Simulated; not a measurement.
# MoC2: a trial structure relaxed

Where does this trial cell of MoC2 go when cell and atoms are let free?

Method: DFT PBE, scalar-relativistic, plane waves, PAW.

## (1) The structure to begin with

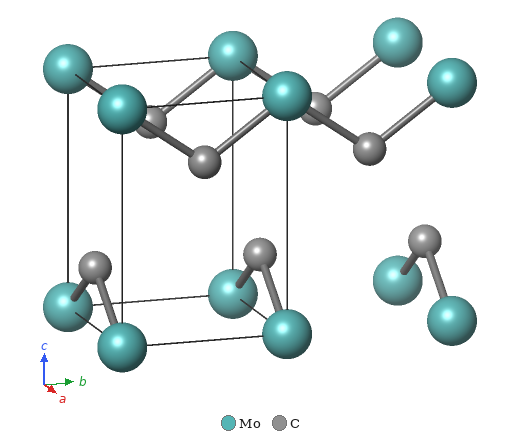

The starting structure, seen slightly off an axis (molybdenum teal, carbon grey). 1×2×1 cells are drawn. Atoms on the faces are drawn again on the opposite ones.

As a file:

```cif
data_structure
_symmetry_space_group_name_H-M 'P-4m2'
_symmetry_Int_Tables_number 115
_cell_length_a 4.3125
_cell_length_b 4.3125
_cell_length_c 6.0988
_cell_angle_alpha 90.000
_cell_angle_beta 90.000
_cell_angle_gamma 90.000
_cell_volume 113.42
loop_
_atom_site_label
_atom_site_type_symbol
_atom_site_symmetry_multiplicity
_atom_site_Wyckoff_symbol
_atom_site_fract_x
_atom_site_fract_y
_atom_site_fract_z
_atom_site_occupancy
Mo1 Mo 1 a 0.00000 0.00000 0.00000 1
C1 C 2 g 0.50000 0.00000 0.25000 1
```

A structure generator made this guess: ordered vacancies on the cation sites of zinc blende (P-4m2, No. 115). Lengths come from tabulated atomic sizes and are only a guess.

## (2) The guess as it stands, on a coarse mesh

Input file input.yaml:

```yaml
crystal:
  lattice:
    - [4.31251444, 0.0, 0.0]
    - [0.0, 4.31251444, 0.0]
    - [0.0, 0.0, 6.0988164]
  atoms:
    - { symbol: Mo, position: [0.0, 0.0, 0.0] }
    - { symbol: C, position: [0.5, 0.0, 0.25] }
    - { symbol: C, position: [0.0, 0.5, 0.75] }
basis:
  ecutwfc: 420
kpoints:
  mp_grid: { grid: [4, 4, 4] }
hamiltonian:
  xc: pbe
scf:
  occupations: { method: gaussian, width: 0.1 }
  lower_state_search: "off"
output:
  forces: true
  stress: true
  eigenvalues: true
```

Started as:

```
$ dft run input.yaml --threads 1 --pin off --max-ram 2560MiB --backend cpu --events-out ev --progress --plain --runs-dir out
```

The program printed, cut to the lines that bear on the results:

```text
[...]
SCF converged after 8 iterations
Free energy (F): -5442.897798 eV
[...]
E sigma→0 (E₀):  -5442.881349 eV
Entropy (-TS):   -0.032900 eV (-10.967 meV/atom)
Fermi energy:    0.146572 eV
[...]
--- Forces (eV/Å), atoms counted from 1 ---
  atom   1  Mo     0.00000000     0.00000000     0.00000000
  atom   2  C     -0.00000000     0.00000000    -3.69002629
  atom   3  C      0.00000000     0.00000000     3.69002629
[...]
--- Stress (GPa, compression-positive) ---
      -18.329930       0.000000       0.000000
        0.000000     -18.329930       0.000000
        0.000000       0.000000     -16.837016
  P = ⅓ Tr σ = -17.8323 GPa (-178.323 kbar)
--- Band table (eV; the first three rows and the last of 18) ---
  k-point 0: bands = ["-61.1327", "-35.2655", "-35.0346", "-35.0346", "-8.2577", "-7.8165", "-1.2077", "-1.1230", "-1.1230", "-0.7253", "0.6036", "0.7418", "0.7418", "1.0160", "2.6250"]
[...]
```

Run time: 2.9 s. Hardware: 1 thread of Arm Neoverse V1, shared host; peak memory 0.33 GiB.

Read-out: pressure -17.8 GPa, largest force 3.69 eV/Å, gap on this mesh none (metal). A cheap, loose relaxation comes first.

## (3) Coarse relaxation

Changes to input.yaml since step 2:

```diff
@@ -22 +22,6 @@
   eigenvalues: true
+relax:
+  adjacent_minimum: "off"
+  f_tol: 0.04
+  max_steps: 70
+  cell: { stress_tol: 0.4 }
```

Started as:

```
$ dft run input.yaml --threads 1 --pin off --max-ram 2560MiB --backend cpu --events-out ev --progress --plain --runs-dir out
```

The program printed:

```text
Warning: RAYON_NUM_THREADS=1 ignored (pool sized by the plan → 1); use --threads N
Engine: dft, aarch64-unknown-linux-gnu
Pseudopotentials: kind: paw
Pseudopotential: Mo, paw, valence charge 14, recommended cutoff 420 eV (normal), Mo.paw
Pseudopotential: C, paw, valence charge 4, recommended cutoff 420 eV (normal), C.paw
Functional definition: PBE
  parameter kappa = 0.804
  parameter beta = 0.06672455060314922
  exchange = pbe_x(kappa = kappa, mu = beta*pi^2/3)
  correlation = pbe_c(beta = beta)
Crystal: 3 atoms, lattice volume = 113.424 Å³
Basis set: ecut = 420 eV, 2173 PW (Γ), exchange–correlation on 60×60×90 points (8 copies of the dense FFT grid, shifted against one another)
Bands: 15, of which v1, the nominal top of the filled ones, is band 11 counted from 1 (10 counted from 0)
Symmetry: 8 space group operations
Space group: P-4m2 (ITA 115), of the structure as read, at distance tolerance 4.8e-5 Å
k-points: 18 of 64 (time reversal used)
Non-local potential: Mo, projectors of the file, l = 0: 3, l = 1: 2, l = 2: 2, l = 3: 1
Non-local potential: C, projectors of the file, l = 0: 2, l = 1: 2, l = 2: 1
PAW form: soft (Blöchl's): semilocal exchange-correlation on the pseudo side does not see the compensation charge
PAW one-centre angular grid: Mo, 590 points (default); XC on 64 Gauss nodes
PAW one-centre angular grid: C, 110 points (default); XC on 64 Gauss nodes
Initial density: superposition of atomic densities (neutral atoms: chi_scale 0, normalization atom), corrected by the library's trained network
Initial wavefunctions: pseudopotential atomic-orbital guess
Functional: x = pbe(κ = 0.804, μ = 0.2195149727645171), c = pbe(β = 0.06672455060314922)
SCF iter   1: F=—  HF=-5442.935184 eV  |F-HF|=—  |Δ(HF+E_count)|=         —  Δρ=1.49e-2  dr2=3.05e-1  ethr=1.77e-3  ⟨swp⟩=4.1  Hψ=1226  notcnv=0
preconditioner: auto → LDOS  [metal: Δε(μ)=0.018 eV  Ē_g=3.896 eV  σ=0.100 eV  W_gap=0.10  n_scr=20 (ndim 8)  ℏωp=13.0 eV  f_vac=0.200  D(μ)=4.78/eV (n_scr^D=36)  β→1.0]
SCF iter   2: F=—  HF=-5442.946103 eV  |F-HF|=—  |Δ(HF+E_count)|=   1.09e-2  Δρ=1.78e-2  dr2=4.55e-1  ethr=1.39e-3  ⟨swp⟩=2.9  Hψ=655  notcnv=0
SCF iter   3: F=—  HF=-5442.898029 eV  |F-HF|=—  |Δ(HF+E_count)|=   4.81e-2  Δρ=2.43e-3  dr2=1.62e-2  ethr=1.39e-3  ⟨swp⟩=2.1  Hψ=394  notcnv=0
SCF iter   4: F=—  HF=-5442.897770 eV  |F-HF|=—  |Δ(HF+E_count)|=   2.59e-4  Δρ=8.84e-4  dr2=8.03e-4  ethr=7.37e-5  ⟨swp⟩=1.5  Hψ=281  notcnv=0
SCF iter   5: F=—  HF=-5442.897724 eV  |F-HF|=—  |Δ(HF+E_count)|=   4.54e-5  Δρ=2.22e-4  dr2=1.05e-4  ethr=3.65e-6  ⟨swp⟩=2.4  Hψ=376  notcnv=0
SCF iter   6: F=—  HF=-5442.897746 eV  |F-HF|=—  |Δ(HF+E_count)|=   2.15e-5  Δρ=6.72e-5  dr2=5.95e-6  ethr=4.78e-7  ⟨swp⟩=2.5  Hψ=367  notcnv=0
SCF iter   7: F=—  HF=-5442.897798 eV  |F-HF|=—  |Δ(HF+E_count)|=   5.25e-5  Δρ=2.57e-5  dr2=1.33e-6  ethr=2.71e-8  ⟨swp⟩=2.7  Hψ=395  notcnv=0
SCF iter   8: F=-5442.897798 eV  HF=-5442.897798 eV  |F-HF|=2.42e-8  |Δ(HF+E_count)|=   1.26e-7  Δρ=5.08e-6  dr2=5.36e-8  ethr=4.55e-10  ⟨swp⟩=2.9  Hψ=971  notcnv=0
SCF 1 converged in 8 iterations: F = -5442.897798 eV  dr2 = 5.36e-8
relax step   1: F+E_penalty+E_count = -5442.89779836 eV  Δ(F+E_penalty+E_count) = +0.000e0 eV  max|allowed force component| = 3.690e0 eV/Å  Δτ_max = 0.0000 Å  P = -17.832 GPa  Ω = 113.424 Å³  (8 SCF iters, dr2 threshold 1.00e-7 eV, accepted)
Crystal: 3 atoms, lattice volume = 104.305 Å³
Basis set: ecut = 420 eV, 1999 PW (Γ), exchange–correlation on 60×60×90 points (8 copies of the dense FFT grid, shifted against one another)
Initial density: handed on by an earlier stage of this run
Initial wavefunctions: those handed on with the density
SCF iter   1: F=—  HF=-5445.606075 eV  |F-HF|=—  |Δ(HF+E_count)|=         —  Δρ=2.90e-2  dr2=1.40e0  ethr=3.10e-3  ⟨swp⟩=5.8  Hψ=1382  notcnv=0
preconditioner: auto → LDOS  [metal: Δε(μ)=0.069 eV  Ē_g=4.398 eV  σ=0.100 eV  W_gap=0.34  n_scr=14 (ndim 8)  ℏωp=13.6 eV  f_vac=0.212  D(μ)=2.79/eV (n_scr^D=20)  β→1.0]
SCF iter   2: F=—  HF=-5445.679139 eV  |F-HF|=—  |Δ(HF+E_count)|=   7.31e-2  Δρ=3.90e-2  dr2=3.44e0  ethr=3.10e-3  ⟨swp⟩=2.6  Hψ=588  notcnv=0  recentre
SCF iter   3: F=—  HF=-5445.514336 eV  |F-HF|=—  |Δ(HF+E_count)|=   1.65e-1  Δρ=1.27e-2  dr2=2.73e-1  ethr=3.10e-3  ⟨swp⟩=2.0  Hψ=432  notcnv=0
SCF iter   4: F=—  HF=-5445.493764 eV  |F-HF|=—  |Δ(HF+E_count)|=   2.06e-2  Δρ=1.09e-3  dr2=2.23e-3  ethr=1.24e-3  ⟨swp⟩=1.0  Hψ=414  notcnv=0
SCF iter   5: F=—  HF=-5445.493670 eV  |F-HF|=—  |Δ(HF+E_count)|=   9.40e-5  Δρ=3.99e-4  dr2=3.03e-4  ethr=1.01e-5  ⟨swp⟩=1.8  Hψ=375  notcnv=0
SCF iter   6: F=—  HF=-5445.493658 eV  |F-HF|=—  |Δ(HF+E_count)|=   1.21e-5  Δρ=1.55e-4  dr2=3.31e-5  ethr=1.38e-6  ⟨swp⟩=2.1  Hψ=328  notcnv=0
SCF iter   7: F=—  HF=-5445.493666 eV  |F-HF|=—  |Δ(HF+E_count)|=   7.53e-6  Δρ=4.01e-5  dr2=2.62e-6  ethr=1.50e-7  ⟨swp⟩=1.4  Hψ=290  notcnv=0
SCF iter   8: F=-5445.493666 eV  HF=-5445.493666 eV  |F-HF|=1.34e-7  |Δ(HF+E_count)|=   1.63e-8  Δρ=1.07e-5  dr2=1.90e-7  ethr=1.36e-9  ⟨swp⟩=5.1  Hψ=1184  notcnv=0
SCF 2 converged in 8 iterations: F = -5445.493666 eV  dr2 = 1.90e-7
relax step   2: F+E_penalty+E_count = -5445.49366555 eV  Δ(F+E_penalty+E_count) = -2.596e0 eV  max|allowed force component| = 4.086e0 eV/Å  Δτ_max = 0.1950 Å  P = -20.350 GPa  Ω = 104.305 Å³  energy of the carried Pulay correction = +4.880e-3 eV  (8 SCF iters, dr2 threshold 3.00e-7 eV, accepted)
Crystal: 3 atoms, lattice volume = 95.398 Å³
Basis set: ecut = 420 eV, 1875 PW (Γ), exchange–correlation on 60×60×90 points (8 copies of the dense FFT grid, shifted against one another)
iter 1 solved again at ethr=3.02e-3 eV; its pass at ethr=3.10e-3 eV (dr2=6.64e-1 eV) is discarded
SCF iter   1: F=—  HF=-5448.272714 eV  |F-HF|=—  |Δ(HF+E_count)|=         —  Δρ=2.25e-2  dr2=6.74e-1  ethr=3.02e-3  ⟨swp⟩=1.0  Hψ=1827  notcnv=0
preconditioner: auto → LDOS  [insulator: Δε(μ)=0.209 eV  Ē_g=4.947 eV  σ=0.100 eV  W_gap=0.52  n_scr=14 (ndim 8)  ℏωp=14.2 eV  f_vac=0.233  D(μ)=2.05/eV (n_scr^D=14)  ε∞_Penn≈9.3  β→1.0]
SCF iter   2: F=—  HF=-5448.396113 eV  |F-HF|=—  |Δ(HF+E_count)|=   1.23e-1  Δρ=3.82e-2  dr2=2.65e0  ethr=3.02e-3  ⟨swp⟩=2.0  Hψ=468  notcnv=0  recentre
SCF iter   3: F=—  HF=-5448.205474 eV  |F-HF|=—  |Δ(HF+E_count)|=   1.91e-1  Δρ=8.40e-3  dr2=9.36e-2  ethr=3.02e-3  ⟨swp⟩=2.6  Hψ=530  notcnv=0  defer=1
SCF iter   4: F=—  HF=-5448.196179 eV  |F-HF|=—  |Δ(HF+E_count)|=   9.30e-3  Δρ=6.72e-4  dr2=4.12e-4  ethr=4.26e-4  ⟨swp⟩=2.2  Hψ=360  notcnv=0
SCF iter   5: F=—  HF=-5448.196274 eV  |F-HF|=—  |Δ(HF+E_count)|=   9.55e-5  Δρ=1.89e-4  dr2=4.43e-5  ethr=1.87e-6  ⟨swp⟩=2.1  Hψ=375  notcnv=0
SCF iter   6: F=—  HF=-5448.196281 eV  |F-HF|=—  |Δ(HF+E_count)|=   6.79e-6  Δρ=6.62e-5  dr2=3.86e-6  ethr=2.01e-7  ⟨swp⟩=2.0  Hψ=388  notcnv=0
SCF iter   7: F=-5448.196282 eV  HF=-5448.196282 eV  |F-HF|=3.35e-8  |Δ(HF+E_count)|=   7.78e-7  Δρ=1.40e-5  dr2=1.40e-7  ethr=1.36e-9  ⟨swp⟩=3.5  Hψ=1141  notcnv=0
SCF 3 converged in 7 iterations: F = -5448.196282 eV  dr2 = 1.40e-7
relax step   3: F+E_penalty+E_count = -5448.19628173 eV  Δ(F+E_penalty+E_count) = -2.703e0 eV  max|allowed force component| = 3.717e0 eV/Å  Δτ_max = 0.1949 Å  P = -20.867 GPa  Ω = 95.398 Å³  energy of the carried Pulay correction = +1.006e-2 eV  (7 SCF iters, dr2 threshold 3.00e-7 eV, accepted)
[... from here on, the SCF cycles and remarks between the steps are left out ...]
relax step   4: F+E_penalty+E_count = -5450.62570924 eV  Δ(F+E_penalty+E_count) = -2.429e0 eV  max|allowed force component| = 2.200e0 eV/Å  Δτ_max = 0.1950 Å  P = -16.699 GPa  Ω = 85.680 Å³  energy of the carried Pulay correction = +1.624e-2 eV  (7 SCF iters, dr2 threshold 3.00e-7 eV, accepted)
relax step   5: F+E_penalty+E_count = -5451.83774291 eV  Δ(F+E_penalty+E_count) = -1.212e0 eV  max|allowed force component| = 1.619e-1 eV/Å  Δτ_max = 0.1277 Å  P = -5.846 GPa  Ω = 76.290 Å³  energy of the carried Pulay correction = +2.282e-2 eV  (7 SCF iters, dr2 threshold 3.00e-7 eV, accepted)
relax step   6: F+E_penalty+E_count = -5451.98906952 eV  Δ(F+E_penalty+E_count) = -1.513e-1 eV  max|allowed force component| = 7.982e-1 eV/Å  Δτ_max = 0.0358 Å  P = +2.347 GPa  Ω = 68.862 Å³  energy of the carried Pulay correction = +2.850e-2 eV  (6 SCF iters, dr2 threshold 3.00e-7 eV, accepted)
relax step   7: F+E_penalty+E_count = -5452.06540602 eV  Δ(F+E_penalty+E_count) = -7.634e-2 eV  max|allowed force component| = 5.386e-1 eV/Å  Δτ_max = 0.0770 Å  P = +0.383 GPa  Ω = 66.923 Å³  energy of the carried Pulay correction = +3.006e-2 eV  (6 SCF iters, dr2 threshold 3.00e-7 eV, accepted)
relax step   8: F+E_penalty+E_count = -5452.08064494 eV  Δ(F+E_penalty+E_count) = -1.524e-2 eV  max|allowed force component| = 7.252e-1 eV/Å  Δτ_max = 0.1950 Å  P = -2.841 GPa  Ω = 61.317 Å³  energy of the carried Pulay correction = +3.475e-2 eV  (7 SCF iters, dr2 threshold 3.00e-7 eV, accepted)
relax step   9: F+E_penalty+E_count = -5452.12115395 eV  Δ(F+E_penalty+E_count) = -4.051e-2 eV  max|allowed force component| = 7.641e-2 eV/Å  Δτ_max = 0.0782 Å  P = -0.384 GPa  Ω = 62.819 Å³  energy of the carried Pulay correction = +3.346e-2 eV  (6 SCF iters, dr2 threshold 3.00e-7 eV, accepted)
relax step  10: F+E_penalty+E_count = -5452.12160795 eV  Δ(F+E_penalty+E_count) = -4.540e-4 eV  max|allowed force component| = 1.026e-2 eV/Å  Δτ_max = 0.0117 Å  P = -0.124 GPa  Ω = 63.224 Å³  energy of the carried Pulay correction = +3.312e-2 eV  (5 SCF iters, dr2 threshold 3.00e-7 eV, accepted)
relax step  11: F+E_penalty+E_count = -5452.11467456 eV  Δ(F+E_penalty+E_count) = +6.933e-3 eV  max|allowed force component| = 9.768e-3 eV/Å  Δτ_max = 0.0000 Å  P = -0.253 GPa  Ω = 63.224 Å³  stress off target by 4.22e-1 GPa  SCF on the basis re-selected at this cell (its energy is not comparable with the rows above)  (6 SCF iters)
relax step  12: F+E_penalty+E_count = -5452.11525095 eV  Δ(F+E_penalty+E_count) = -5.764e-4 eV  max|allowed force component| = 1.571e-5 eV/Å  Δτ_max = 0.0043 Å  P = +0.089 GPa  Ω = 63.486 Å³  energy of the carried Pulay correction = -2.264e-4 eV  (5 SCF iters, dr2 threshold 3.00e-7 eV, accepted)
iter 1 solved again at ethr=1.98e-7 eV; its pass at ethr=3.10e-3 eV (dr2=4.35e-5 eV) is discarded
SCF iter   1: F=—  HF=-5452.115393 eV  |F-HF|=—  |Δ(HF+E_count)|=         —  Δρ=4.94e-5  dr2=8.63e-8  ethr=1.98e-7  ⟨swp⟩=3.1  Hψ=2153  notcnv=0
preconditioner: auto → LDOS  [metal: Δε(μ)=0.063 eV  Ē_g=6.914 eV  σ=0.100 eV  W_gap=0.33  n_scr=14 (ndim 8)  ℏωp=17.4 eV  f_vac=0.212  D(μ)=1.88/eV (n_scr^D=16)  β→1.0]
SCF iter   2: F=—  HF=-5452.115499 eV  |F-HF|=—  |Δ(HF+E_count)|=   1.06e-4  Δρ=3.33e-6  dr2=6.97e-9  ethr=3.92e-10  ⟨swp⟩=2.0  Hψ=436  notcnv=0
SCF iter   3: F=—  HF=-5452.115499 eV  |F-HF|=—  |Δ(HF+E_count)|=   5.95e-9  Δρ=3.17e-6  dr2=9.30e-9  ethr=8.73e-12  ⟨swp⟩=6.2  Hψ=1177  notcnv=0
SCF iter   4: F=-5452.115499 eV  HF=-5452.115499 eV  |F-HF|=3.76e-10  |Δ(HF+E_count)|=   1.35e-9  Δρ=7.85e-7  dr2=5.67e-10  ethr=8.73e-12  ⟨swp⟩=2.7  Hψ=1051  notcnv=0
SCF 13 converged in 4 iterations: F = -5452.115499 eV  dr2 = 5.67e-10
relax step  13: F+E_penalty+E_count = -5452.11549876 eV  Δ(F+E_penalty+E_count) = -2.478e-4 eV  max|allowed force component| = 1.631e-5 eV/Å  Δτ_max = 0.0000 Å  P = +0.094 GPa  Ω = 63.486 Å³  stress off target by 1.06e-1 GPa  SCF on the basis re-selected at this cell (its energy is not comparable with the rows above)  (4 SCF iters)
basis re-selected at this cell: Δ(F+E_penalty+E_count) = -2.478e-4 eV, ΔP = +0.005 GPa vs the last step (what re-selecting the basis moved, of the pressure what is left beyond the Pulay correction that the steps carried, after the strain that the cell walked since its last selection, with what the two solves' SCF thresholds leave and, on support functions, any second-order correction that the steps lacked; it is no measure of the basis error at this ecutwfc). This SCF's stress stands 1.06e-1 GPa from its target on what of the cell is left free (relax.cell.stress_tol is 4.00e-1 GPa) and its largest allowed force component is 1.63e-5 eV/Å (relax.f_tol is 4.00e-2 eV/Å): within both
SCF converged after 4 iterations
Free energy (F): -5452.115499 eV
Harris-Foulkes:  -5452.115499 eV  (|F-HF|=3.76e-10)
Internal energy: -5452.106122 eV  (E = F + TS)
E sigma→0 (E₀):  -5452.110811 eV
Entropy (-TS):   -0.009377 eV (-3.126 meV/atom)
Fermi energy:    3.798669 eV
--- Per-component energies (eV) ---
  E_band       = -300.441903
  E_kinetic    = 604.402203
  E_local      = -2398.218506  (includes V_loc(G=0)·N_el)
  E_nonlocal   = 199.288171
  E_hartree    = 894.638930
  E_xc         = -273.894480
  E_vxc        = -340.137256  (∫ρ·V_xc dr)
  E_paw        = -3397.907792  (= ΣΔE_a)
  E_vpaw       = -155.055543  (= ΣTr[D̂ρ^β])
  E_aug_tail   = 0.000065  (compensation charges beyond the density's cutoff)
  E_ewald      = -1080.414714
  E_smearing   = -0.009377  (= −TS)
  E_closure    = 0.000000  (closes the sum)
  Σ components = -5452.115499   (vs F -5452.115499, Δ=0.00e0)
--- Forces (eV/Å), atoms counted from 1 ---
  atom   1  Mo     0.00000000    -0.00000000     0.00000000
  atom   2  C     -0.00000000     0.00000000    -0.00001631
  atom   3  C     -0.00000000     0.00000000     0.00001631
  max |Σ_I F_I| component: 3.22e-16 eV/Å
--- Stress (GPa, compression-positive) ---
        0.088735       0.000000      -0.000000
        0.000000       0.088735      -0.000000
       -0.000000      -0.000000       0.105697
  P = ⅓ Tr σ = 0.0944 GPa (0.944 kbar)
--- Band table (eV; the first three rows and the last of 18) ---
  k-point 0: bands = ["-56.4965", "-30.6699", "-30.6579", "-30.6579", "-6.3454", "-5.1880", "0.8416", "0.9306", "0.9306", "1.3743", "4.9150", "4.9150", "5.0625", "8.1482", "9.9118"]
  k-point 1: bands = ["-56.4965", "-30.6699", "-30.6579", "-30.6579", "-6.3141", "-5.2148", "0.8279", "0.9228", "0.9228", "1.3275", "4.9334", "4.9334", "5.0627", "8.2060", "10.1913"]
  k-point 2: bands = ["-56.4965", "-30.6700", "-30.6579", "-30.6579", "-6.2810", "-5.2435", "0.8110", "0.9150", "0.9150", "1.2862", "4.9519", "4.9519", "5.0630", "8.2283", "10.7539"]
  k-point 17: bands = ["-56.4798", "-30.8067", "-30.8067", "-30.6514", "-4.3033", "-4.3033", "-0.4910", "1.5616", "2.1598", "4.1634", "4.1634", "4.5756", "5.1897", "5.6604", "5.6604"]
--- Relaxed structure (11 steps of the walk, 11 accepted, 2 SCFs on fresh bases) ---
  F+E_penalty+E_count = -5452.11549876 eV   max|allowed force component| = 1.631e-5 eV/Å   (the final SCF, on the basis selected at the relaxed cell)
  cell:  # Å, volume = 63.4855 Å³
    - [3.4121984654459556, -1.3726468156196854e-33, 2.8310840572156013e-33]
    - [0.0, 3.4121984654459556, 0.0]
    - [4.003757464038786e-33, 0.0, 5.452631856762076]
  atoms:
    - { symbol: Mo, position: [3.944886773624483e-34, -3.258634515806187e-83, -7.584962336743709e-19] }
    - { symbol: C, position: [0.5, -4.276423536147513e-50, 0.168191880987151] }
    - { symbol: C, position: [4.916222101847111e-33, 0.5, 0.8318081190128489] }
```

It took 41 s on 1 thread of Arm Neoverse V1, shared host; peak memory 0.36 GiB.

Relaxation path:

| step | energy from step 1 (eV/cell) | largest force component (eV/Å) | pressure (GPa) | volume (Å³) |
| --- | --- | --- | --- | --- |
| 1 | 0.0000 | 3.6900 | -17.83 | 113.42 |
| 2 | -2.5959 | 4.0856 | -20.35 | 104.31 |
| 3 | -5.2985 | 3.7173 | -20.87 | 95.40 |
| 4 | -7.7279 | 2.1998 | -16.70 | 85.68 |
| 5 | -8.9399 | 0.1619 | -5.85 | 76.29 |
| 6 | -9.0913 | 0.7982 | 2.35 | 68.86 |
| 7 | -9.1676 | 0.5386 | 0.38 | 66.92 |
| 8 | -9.1828 | 0.7252 | -2.84 | 61.32 |
| 9 | -9.2234 | 0.0764 | -0.38 | 62.82 |
| 10 | -9.2238 | 0.0103 | -0.12 | 63.22 |
| 11 | -9.2169 | 0.0098 | -0.25 | 63.22 |
| 12 | -9.2175 | 0.0000 | 0.09 | 63.49 |
| 13 | -9.2177 | 0.0000 | 0.09 | 63.49 |

Step 1 is the start. Steps 11, 13 each repeat the geometry before them on a plane-wave basis chosen anew, so the energy can jump there without any move.

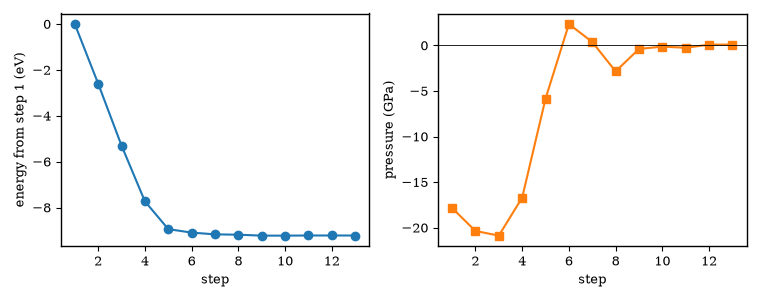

Energy and pressure along the relaxation.

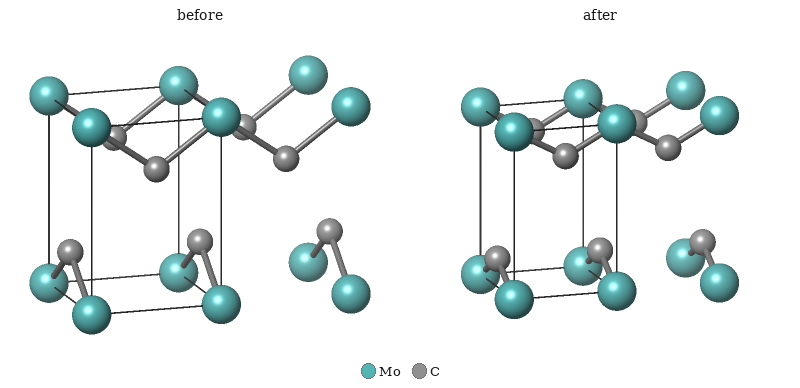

The structure before (left) and after (right) the relaxation, drawn at the same scale.

|  | before | after | change |
| --- | --- | --- | --- |
| a (Å) | 4.313 | 3.412 | -20.9 % |
| b (Å) | 4.313 | 3.412 | -20.9 % |
| c (Å) | 6.099 | 5.453 | -10.6 % |
| volume (Å³/atom) | 37.81 | 21.16 | -44.0 % |
| shortest distance (Å) | 2.641 | 1.937 | -26.7 % |
| space group (0.01 Å) | P-4m2 | P-4m2 | same |

The run keeps the 8 symmetry operations of the start, so it could not have lowered the symmetry.

(Continued in part 2 of 4.)
